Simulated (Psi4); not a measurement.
**Run report: BCl₃, property calculation**

The run: property calculation of BCl₃, SMILES ClB(Cl)Cl. Method and program: B3LYP/cc-pVDZ-DK, RKS, sfX2C (Psi4 1.11).

The geometry comes from this level: PBE0-D4/def2-TZVP.

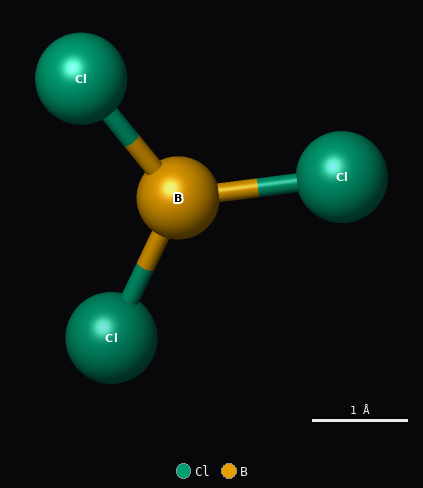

**Figure 1.** The input geometry (ball-and-stick view, seen at a tilt). Bond lengths as drawn: B–Cl 1.74 Å.

Input (calc.in)
```
memory 1600 mb

molecule mol {
  0 1
  Cl    -0.48739816     0.97593016     3.09601390
  B      0.00000000     0.00000000    -0.00001890
  Cl     1.78014091    -2.68919366    -0.61227126
  Cl    -1.29276164     1.71324460    -2.48370484
  units bohr
  symmetry c1
}

set reference rks
set puream true
set scf_type pk
set dft_radial_points 99
set dft_spherical_points 590
set relativistic x2c

E, wfn = energy('b3lyp/cc-pVDZ-DK', return_wfn=True)
oeprop(wfn, 'DIPOLE', 'QUADRUPOLE', 'MULLIKEN_CHARGES', 'LOWDIN_CHARGES')
```

Run on 1 thread of Intel Xeon @ 2.70GHz, 189 GiB of memory available, shared host.

Launched with:
```bash
psi4 -n 1 calc.in calc.out
```

The program's output
```
Psi4 1.11 release

Relativistic analytic gradients are not implemented yet, re-routing to finite differences.

   => Loading Basis Set <=

    Name: CC-PVDZ-DK
    Role: ORBITAL
    Keyword: BASIS

         ---------------------------------------------------------
                                   SCF
                              RKS Reference
                        1 Threads,   1525 MiB Core
         ---------------------------------------------------------

  ==> Geometry <==

    Molecular point group: c1
    Full point group: C1

    Geometry (in Bohr), charge = 0, multiplicity = 1:

       Center              X                  Y                   Z               Mass
    ------------   -----------------  -----------------  -----------------  -----------------
         CL          -0.487392461370     0.975935861647     3.096004291766    34.968852682000
         B            0.000005698630     0.000005701647    -0.000028508234    11.009305360000
         CL           1.780146608630    -2.689187958353    -0.612280868234    34.968852682000
         CL          -1.292755941370     1.713250301647    -2.483714448234    34.968852682000

  Running in c1 symmetry.

  Rotational constants: A =      0.10651  B =      0.10651  C =      0.05325 [cm^-1]
  Rotational constants: A =   3193.14334  B =   3193.02928  C =   1596.54315 [MHz]
  Nuclear repulsion =  230.173161837595160

  Charge       = 0
  Multiplicity = 1
  Electrons    = 56
  Nalpha       = 28
  Nbeta        = 28

  ==> Algorithm <==

  SCF Algorithm Type is PK.
  DIIS enabled.
  MOM disabled.
  Fractional occupation disabled.
  Guess Type is SAD.
  Energy threshold   = 1.00e-06
  Density threshold  = 1.00e-06
  Integral threshold = 1.00e-12

  ==> Primary Basis <==

  Basis Set: CC-PVDZ-DK
    Blend: CC-PVDZ-DK
    Number of shells: 30
    Number of basis functions: 68
    Number of Cartesian functions: 72
    Spherical Harmonics?: true
    Max angular momentum: 2

  ==> DFT Potential <==

   => LibXC <=

    Version 7.1.2

   => Composite Functional: B3LYP <=

    B3LYP Hyb-GGA Exchange-Correlation Functional

    Deriv               =              1
    GGA                 =           TRUE
    Meta                =          FALSE

    Exchange Hybrid     =           TRUE
    MP2 Hybrid          =          FALSE

   => Exchange Functionals <=

    0.0800   Slater exchange
    0.7200         Becke 88

   => Exact (HF) Exchange <=

    0.2000               HF

   => Correlation Functionals <=

    0.1900   Vosko, Wilk & Nusair (VWN5_RPA)
    0.8100   Lee, Yang & Parr

   => LibXC Density Thresholds  <==

    XC_HYB_GGA_XC_B3LYP:  1.00E-15

   => Molecular Quadrature <=

    Radial Scheme          =       TREUTLER
    Pruning Scheme         =           NONE
    Nuclear Scheme         =       TREUTLER

    Blocking Scheme        =         OCTREE
    BS radius alpha        =              1
    Pruning alpha          =              1
    Radial Points          =             99
    Spherical Points       =            590
    Total Points           =         216066
    Total Blocks           =           1679
    Max Points             =            256
    Max Functions          =             68
    Weights Tolerance      =       1.00E-15

   => Loading Basis Set <=

    Name: (CC-PVDZ-DK AUX)
    Role: DECON
    Keyword: BASIS_RELATIVISTIC

  ==> Integral Setup <==

  Using in-core PK algorithm.
   Calculation information:
      Number of atoms:                   4
      Number of AO shells:              30
      Number of primitives:            172
      Number of atomic orbitals:        72
      Number of basis functions:        68

      Integral cutoff                 1.00e-12
      Number of threads:                 1

  Performing in-core PK
  Using 5506062 doubles for integral storage.
  We computed 105148 shell quartets total.
  Whereas there are 108345 unique shell quartets.

  ==> DiskJK: Disk-Based J/K Matrices <==

    J tasked:                  Yes
    K tasked:                  Yes
    wK tasked:                  No
    Memory [MiB]:              754
    Schwarz Cutoff:          1E-12

  Cached 100.0% of DFT collocation blocks in 0.381 [GiB].

 OEINTS: Using relativistic (X2C) overlap, kinetic, and potential integrals.
         ------------------------------------------------------------
         Spin-Free X2C Integrals at the One-Electron Level (SFX2C-1e)
         ------------------------------------------------------------

  ==> X2C Options <==

    Computational Basis: CC-PVDZ-DK
    X2C Basis: (CC-PVDZ-DK AUX)
    The X2C Hamiltonian will be computed in the X2C Basis

    Comparing only 68 out of 149 elements of H_Dirac

    The 1-norm of |H_X2C - H_Dirac| is: 130.367062605156

    WARNING: The X2C and Dirac Hamiltonians have substatially different eigenvalues!
             This is probably caused by the recontraction of the basis set.

  Minimum eigenvalue in the overlap matrix is 1.2255515425E-02.
  Reciprocal condition number of the overlap matrix is 3.4244825560E-03.
    Using symmetric orthogonalization.

  ==> Pre-Iterations <==

  SCF Guess: Superposition of Atomic Densities via on-the-fly atomic UHF (no occupation information).

   -------------------------
    Irrep   Nso     Nmo
   -------------------------
     A         68      68
   -------------------------
    Total      68      68
   -------------------------

  ==> Iterations <==

                        Total Energy        Delta E     RMS |[F,P]|

   @RKS iter SAD: -1409.90345835454241   -1.40990e+03   0.00000e+00
   @RKS iter   1: -1409.84167297506565    6.17854e-02   4.33479e-03 DIIS/ADIIS
   @RKS iter   2: -1409.86039291303496   -1.87199e-02   3.45264e-03 DIIS/ADIIS
   @RKS iter   3: -1409.88961129723293   -2.92184e-02   7.76579e-04 DIIS/ADIIS
   @RKS iter   4: -1409.89115801257276   -1.54672e-03   6.16524e-05 DIIS
   @RKS iter   5: -1409.89116838899395   -1.03764e-05   5.87344e-06 DIIS
   @RKS iter   6: -1409.89116849508787   -1.06094e-07   5.74965e-07 DIIS
  Energy and wave function converged.

  ==> Post-Iterations <==

   Electrons on quadrature grid:
      Ntotal   =   55.9999993518 ; deviation = -6.482e-07

    Orbital Energies [Eh]
    ---------------------

    Doubly Occupied:

       1A   -101.916194     2A   -101.916190     3A   -101.916188
       4A     -9.545898     5A     -9.545894     6A     -9.545821
       7A     -7.244668     8A     -7.244664     9A     -7.244662
      10A     -7.239323    11A     -7.239319    12A     -7.239318
      13A     -7.237272    14A     -7.237268    15A     -7.237266
      16A     -6.906999    17A     -0.903503    18A     -0.854512
      19A     -0.854507    20A     -0.531768    21A     -0.458609
      22A     -0.458606    23A     -0.411516    24A     -0.351806
      25A     -0.351804    26A     -0.346330    27A     -0.346327
      28A     -0.317641

    Virtual:

      29A     -0.058475    30A      0.048453    31A      0.127093
      32A      0.127099    33A      0.218540    34A      0.218543
      35A      0.242556    36A      0.275877    37A      0.413624
      38A      0.413625    39A      0.460417    40A      0.463174
      41A      0.463177    42A      0.540949    43A      0.540950
      44A      0.561146    45A      0.561148    46A      0.572052
      47A      0.598953    48A      0.635431    49A      0.694742
      50A      0.694745    51A      0.711562    52A      0.714384
      53A      0.714386    54A      0.800251    55A      0.847983
      56A      0.847991    57A      0.876551    58A      0.881245
      59A      0.891168    60A      0.891176    61A      0.986646
      62A      1.145433    63A      1.145444    64A      1.286472
      65A      1.286478    66A      1.359965    67A      1.478379
      68A      1.478385

    Final Occupation by Irrep:
              A
    DOCC [    28 ]
    NA   [    28 ]
    NB   [    28 ]

  @RKS Final Energy: -1409.89116849508787

   => Energetics <=

    Nuclear Repulsion Energy =            230.1731618375951598
    One-Electron Energy =               -2403.6632085905093845
    Two-Electron Energy =                 835.5696102552512912
    DFT Exchange-Correlation Energy =     -71.9707319974249771
    Empirical Dispersion Energy =           0.0000000000000000
    VV10 Nonlocal Energy =                  0.0000000000000000
    Total Energy =                      -1409.8911684950878680

Computation Completed

Properties will be evaluated at   0.000000,   0.000000,   0.000000 [a0]

Properties computed using the SCF density matrix

 Multipole Moments:

 ------------------------------------------------------------------------------------
     Multipole            Electronic (a.u.)      Nuclear  (a.u.)        Total (a.u.)
 ------------------------------------------------------------------------------------

 L = 1.  Multiply by 2.5417464519 to convert [e a0] to [Debye]
 Dipole X            :         -0.0000189           -0.0000020           -0.0000209
 Dipole Y            :          0.0000336           -0.0000020            0.0000315
 Dipole Z            :         -0.0000540            0.0000100           -0.0000440
 Magnitude           :                                                    0.0000580

 ------------------------------------------------------------------------------------

	total time  =         14 seconds =       0.23 minutes

Properties will be evaluated at   0.000000,   0.000000,   0.000000 [a0]
OEProp: No title given, name of density matrix used for the following properties is 'SCF density'

 Multipole Moments:

 ------------------------------------------------------------------------------------
     Multipole            Electronic (a.u.)      Nuclear  (a.u.)        Total (a.u.)
 ------------------------------------------------------------------------------------

 L = 1.  Multiply by 2.5417464519 to convert [e a0] to [Debye]
 Dipole X            :         -0.0000189           -0.0000020           -0.0000209
 Dipole Y            :          0.0000336           -0.0000020            0.0000315
 Dipole Z            :         -0.0000540            0.0000100           -0.0000440
 Magnitude           :                                                    0.0000580

 L = 2.  Multiply by 1.3450342976 to convert [e a0^2] to [Debye ang]
 Quadrupole XX       :       -117.5557789           86.3207518          -31.2350271
 Quadrupole XY       :        127.4536497         -127.1196609            0.3339888
 Quadrupole XZ       :        -10.4298799           10.4026017           -0.0272782
 Quadrupole YY       :       -220.5348485          189.0299577          -31.5048908
 Quadrupole YZ       :         -7.0363849            7.0178622           -0.0185227
 Quadrupole ZZ       :       -305.9211563          274.1924542          -31.7287021
 Traceless XX        :         97.1148157          -96.8603028            0.2545129
 Traceless YY        :         -5.8642539            5.8489031           -0.0153508
 Traceless ZZ        :        -91.2505618           91.0113997           -0.2391621

 ------------------------------------------------------------------------------------
  Mulliken Charges: (a.u.)
   Center  Symbol    Alpha    Beta     Spin     Total
       1    CL     8.51295  8.51295  0.00000 -0.02590
       2     B     2.46116  2.46116  0.00000  0.07768
       3    CL     8.51295  8.51295  0.00000 -0.02590
       4    CL     8.51294  8.51294  0.00000 -0.02588

   Total alpha = 28.00000, Total beta = 28.00000, Total charge =  0.00000

  Lowdin Charges: (a.u.)
   Center  Symbol    Alpha    Beta     Spin     Total
       1    CL     8.36232  8.36232  0.00000  0.27537
       2     B     2.91307  2.91307  0.00000 -0.82613
       3    CL     8.36232  8.36232  0.00000  0.27536
       4    CL     8.36230  8.36230  0.00000  0.27540

  Total alpha = 28.00000, Total beta = 28.00000, Total charge =  0.00000

    Psi4 run time: 0:00:13.96
```

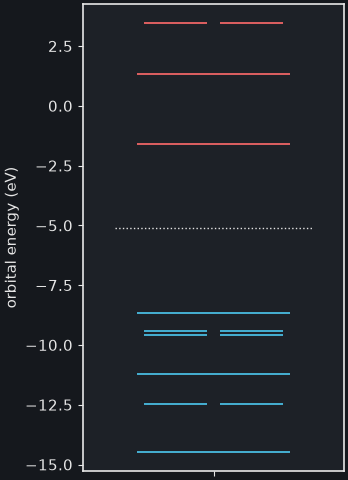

**Figure 2.** Orbital energies near the frontier; the dotted line parts filled from empty levels, and levels within 0.02 eV of each other stand side by side. Highest filled −8.64 eV, lowest empty −1.59 eV, 7.05 eV apart.

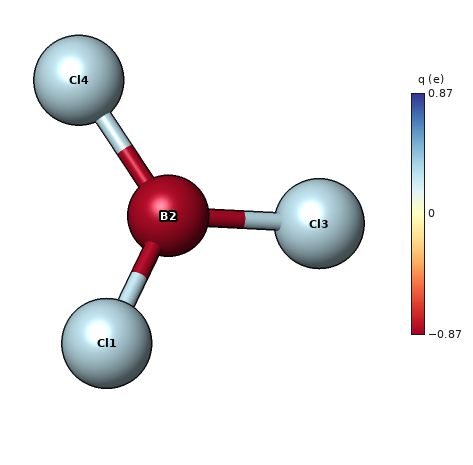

**Figure 3.** Löwdin charges, as the colour of each atom (ball-and-stick view, seen at a tilt; atoms are numbered from 1 in the order of the input). By element: Cl +0.28 and B −0.83 e.

Summary

| quantity | value |
| --- | --- |
| outcome | converged |
| total energy | −1409.891168 hartree |
| basis functions | 68 |
| HOMO | −8.64 eV |
| LUMO | −1.59 eV |
| dipole moment | 0.00 D |
| wall time | 16 s |
| peak memory | 0.73 GiB |
